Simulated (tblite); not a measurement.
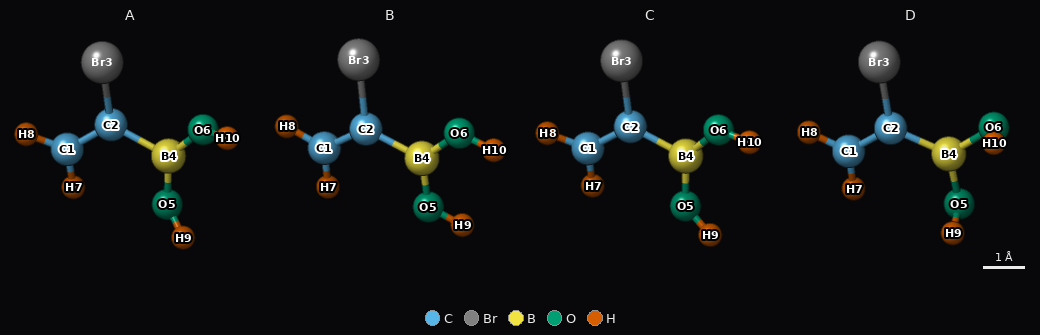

4 geometries from one relaxation of C₂H₄BBrO₂, in shuffled order. The picture is a ball-and-stick view, seen at a tilt.

Computed with GFN2-xTB geometry optimisation, gas phase (tblite 0.8.0). 

Question: Put them in the order of the run, from the start to the converged end.

Answer: D, A, C, B. They are steps 0, 10, 16, 44, at +138.2 kJ/mol, +56.7 kJ/mol, +27.2 kJ/mol relative to the last. Over 44 geometry steps the energy falls by 138.2 kJ/mol. H9 moves most after the best rigid fit: 0.78 Å. Largest moves by element: H 0.78 Å, O 0.50 Å, B 0.31 Å, C 0.14 Å, Br 0.12 Å. Some distances before and after: B4–O6 1.463 → 1.346 Å, B4–O5 1.468 → 1.354 Å, O5–H9 0.995 → 0.958 Å, O6–H10 0.984 → 0.957 Å. Bond angles that change, for instance: B4–O6–H10 104.6° → 119.4°, B4–O5–H9 104.1° → 117.6°, O5–B4–O6 118.9° → 125.3°. Among other motions, groups turn about B4–O5 by about 90°, B4–O6 by about 90°. Cost: 0.21 s on 1 thread of Arm Neoverse V1, on a shared host.
